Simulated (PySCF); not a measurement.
# C6H7Cl2NSi (SMILES ClC(Cl)[SiH2]c1ccccn1): what the fields show

Input file:

```
{"job": {"kind": "nmr", "xc": "PBE0", "basis": "pcSseg-1"}, "charge": 0, "multiplicity": 1}
Cl     2.023734     2.284810    -0.913896
C      2.589266     0.958728     0.125249
Cl     4.355928     0.844020     0.038329
Si     1.773924    -0.677876    -0.470873
C     -0.065903    -0.419981    -0.124793
C     -1.099600    -0.717811    -1.005462
C     -2.407665    -0.484019    -0.613395
C     -2.641510     0.040797     0.647170
C     -1.545988     0.309591     1.456328
N     -0.300700     0.084750     1.085878
H      2.338026     1.235649     1.147142
H      2.057613    -0.823091    -1.897059
H      2.334869    -1.761558     0.333792
H     -0.874288    -1.122434    -1.980127
H     -3.229514    -0.705598    -1.279379
H     -3.644085     0.239227     0.993462
H     -1.671104     0.726827     2.447725
```

Run with:

```sh
OMP_NUM_THREADS=1 python probes_run.py task.json out
```

Geometry: GFN2-xTB.

These are results of PySCF, PBE0/pcSseg-1, SCF density, gas phase, non-relativistic, not measurements.

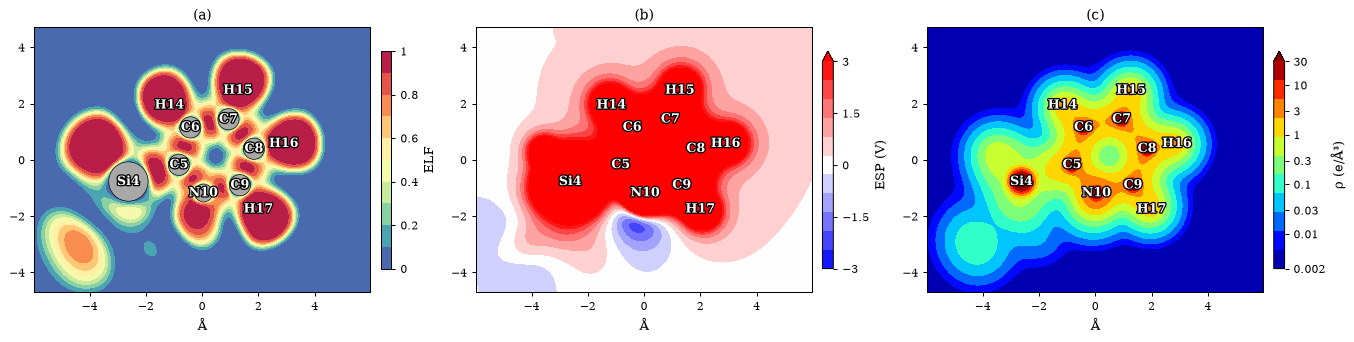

Figure 1. (a) electron localisation function; (b) molecular electrostatic potential; (c) electron density on the plane of atoms C8, C9 and N10. Grey discs cover the atomic cores in the ELF map.

Q: Interpret the plot.

A:
- The plane passes through Si, C, N and H nuclei.
- C–N (1.32 Å): the density is about 2.5 e/Å³ at the midpoint; the ELF peaks at about 0.90 between the atoms, as expected for localised, covalent bonding.
- C–C (1.39 Å): ρ at the midpoint is about 2.1 e/Å³; the ELF peaks at about 0.95 between the atoms (localised, covalent bonding).
- C–Si (1.89 Å): ρ at the midpoint is about 0.96 e/Å³; the ELF peaks at about 1 between the atoms; localised, covalent bonding.
- C–H (1.08 Å): the density is about 2.1 e/Å³ at the midpoint; the ELF climbs to about 1 towards the hydrogen, as it does in any bond to H: a covalent bond by its length.
- The ELF also peaks beside Cl3 and N10, away from the bonds: lone-pair regions.
- In this plane, outside the dense part of the molecule, the potential is most negative (−2.1 V) near N10.

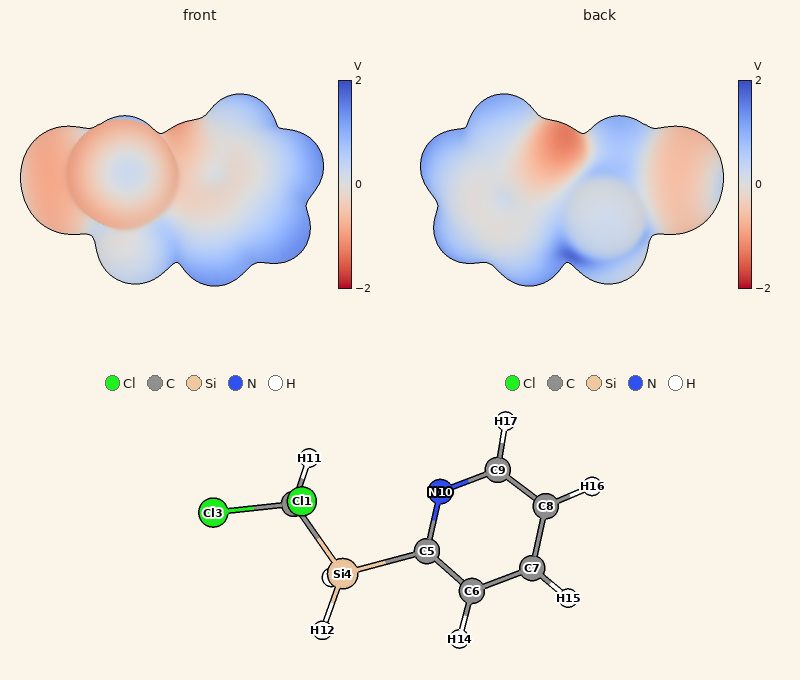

Figure 2. The electrostatic potential painted on the density surface at 0.002 e/bohr³, seen from the front and from behind; the colour scale runs from red (negative) to blue (positive). The bare structure is drawn below in the same view.

Q: Which sites attract a positive test charge, and which a negative one?

A: A positive charge is drawn to the negative regions and a negative charge to the positive ones. The most negative region (about −1.2 V) lies over N10, the most positive (about +1.6 V) over Si4. Cl1 shows a σ-hole: about +0.3 V at the tip opposite its bond, against about −0.6 V on its flanks. Cl3 shows a σ-hole: about +0.3 V at the tip opposite its bond, against about −0.6 V on its flanks. N10 is a likely acceptor of a hydrogen bond.

Time and hardware: the PBE0/pcSseg-1 NMR shielding run behind this (17 atoms in its input) took 99 s (wall time) on one thread of Arm Neoverse N1, with a peak memory of 1.1 GiB. The host was shared, so the time is rough.
